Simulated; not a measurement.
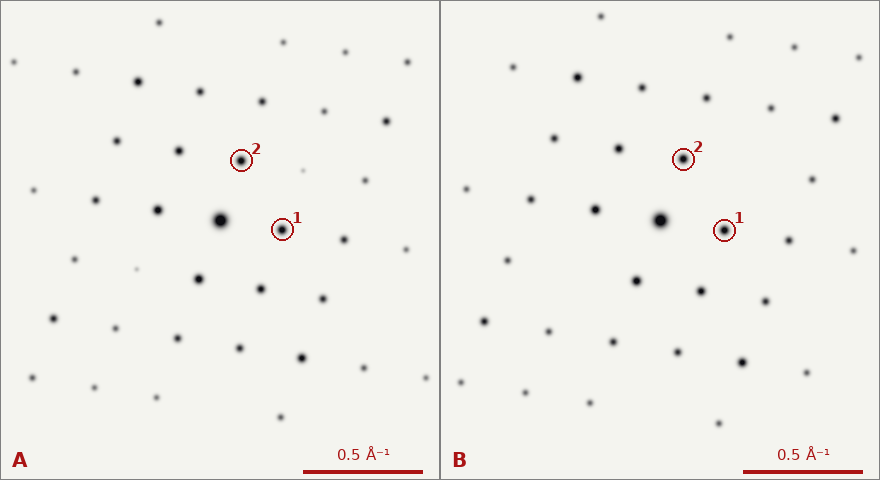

Kinematic electron diffraction patterns (120 kV, B = 0.5 Å², same scale) along [001] of the run's own cell, for the start and the end of one relaxation of SnF4 with DFT PBE, scalar-relativistic, plane waves, PAW. k mesh 10×10×10. The start is a known structure type, and the relaxation ends in the nearest stationary point of its symmetry, not necessarily the ground state. Spot 1 is -1 0 0 and spot 2 is 0 -1 0 in both.

Start structure:

```
Sn F
1.0
    -2.03006    2.03006    3.98474
     2.03006   -2.03006    3.98474
     2.03006    2.03006   -3.98474
Sn F
1 4
Direct
  0.00000 0.00000 0.00000
  0.50000 0.00000 0.50000
  0.00000 0.50000 0.50000
  0.23700 0.23700 0.00000
  0.76300 0.76300 0.00000
```

### Which pattern belongs to the start structure, and which to the relaxed one?

B is the start: its cell gives d(1) = 3.618 Å, d(2) = 3.618 Å and an angle of 78.1°. A is the relaxed structure, with d(1) = 3.758 Å (+3.9 %), d(2) = 3.758 Å (+3.9 %) and 79.4°.

### What did the relaxation do to the structure and the energy?

The volume changed by +15.5 % to 15.17 Å³ an atom; with the mean shift removed, the atoms moved by up to 0.18 Å relative to the cell (F most); the space group stayed I4/mmm (No. 139); the free energy fell by 22 meV an atom. Relaxed cell: a = 5.277 Å, b = 5.277 Å, c = 5.277 Å, α = 133.56°, β = 133.56°, γ = 67.78°.

Time and hardware: the PBE cell relaxation behind this (5 atoms in its input) took 30 s of wall time on 4 threads of Intel Xeon 6975P-C (Granite Rapids), with a peak memory of 0.52 GiB. The command was `dft run input.yaml --threads 4 --pin off --max-ram 7168MiB --backend cpu --events-out ev --progress --plain --runs-dir out`. The host was shared with other jobs. The program was a development build.
